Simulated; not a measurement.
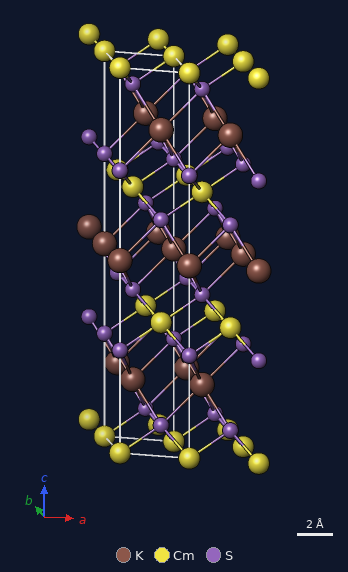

Solid KCmS2 (built on the NaFeO2 type) (coarse preliminary run), before the relaxation. A ball-and-stick model of the conventional cell (3 times the calculation's cell), repeated 2 × 2 × 1 with one cell outlined, seen slightly off an axis. Lengths and directions refer to the drawn axes.

Theory: DFT PBE+U, scalar-relativistic, plane waves, PAW.

Input
```yaml
crystal:
  lattice:
    - [2.1288496636, 1.2290919263, 7.7285366431]
    - [-2.1288496636, 1.2290919263, 7.7285366431]
    - [0.0, -2.4581838527, 7.7285366431]
  atoms:
    - { symbol: K, position: [0.5, 0.5, 0.5] }
    - { symbol: Cm, position: [0.0, 0.0, 0.0], spin: 7.48 }
    - { symbol: S, position: [0.2667, 0.2667, 0.2667] }
    - { symbol: S, position: [0.7333, 0.7333, 0.7333] }
basis:
  ecutwfc: 420
  ecutrho_ratio: 4
kpoints:
  mp_grid: { grid: [6, 6, 6] }
hamiltonian:
  xc: pbe
  hubbard: { sites: [{ species: Cm, l: f, u_eff: 4.0 }] }
scf:
  occupations: { method: gaussian, width: 0.05 }
  lower_state_search: "off"
output:
  forces: true
  stress: true
  eigenvalues: true
  populations: true
magnetization:
  spin_polarized: true
relax:
  f_tol: 0.04
  max_steps: 40
  cell: { stress_tol: 0.4, fix: [volume] }
checkpoint:
  read: start.run
  write: ck
  compress: false
  write_wavefunctions: false
  write_every: 100000
```

**Predict the outcome.**

The energy falls by 4.7 meV per cell of the calculation in 2 accepted moves (3 points after the start). The largest force component goes from 0.17 to 0.0006 eV/Å. The pressure goes from −3.28 to −2.98 GPa. At 1 point the geometry stayed and the basis and grid were re-selected for the new cell (energy shift of less than 0.05 meV per cell of the calculation at most each time). The largest moves relative to the cell, 0.025 Å, are those of S3 and S4. S4 goes along −c. Cm and K stay in place. The drawn cell changes at constant volume: a = b 4.258 → 4.267 Å (+0.2 %), c 23.186 → 23.089 Å (−0.4 %). Near-neighbour distances that change, for instance: K1–S3 3.380 → 3.394 Å, Cm2–S3 2.903 → 2.891 Å. The space group stays R-3m (No. 166). The run may lie on a higher electronic state than the lowest, so the end point isn't shown to be the ground-state structure.

The structure at the end:

```
CELL_PARAMETERS angstrom
2.13331 1.23167 7.69623
-2.13331 1.23167 7.69623
0.00000 -2.46334 7.69623
ATOMIC_POSITIONS crystal
K 0.50000 0.50000 0.50000
Cm 0.00000 0.00000 0.00000
S 0.26780 0.26780 0.26780
S 0.73220 0.73220 0.73220
```

Time and hardware: the PBE+U fixed-volume relaxation behind this (4 atoms in its input) needed 40 s of wall time on 2 threads (processor not recorded). The program was a development build.
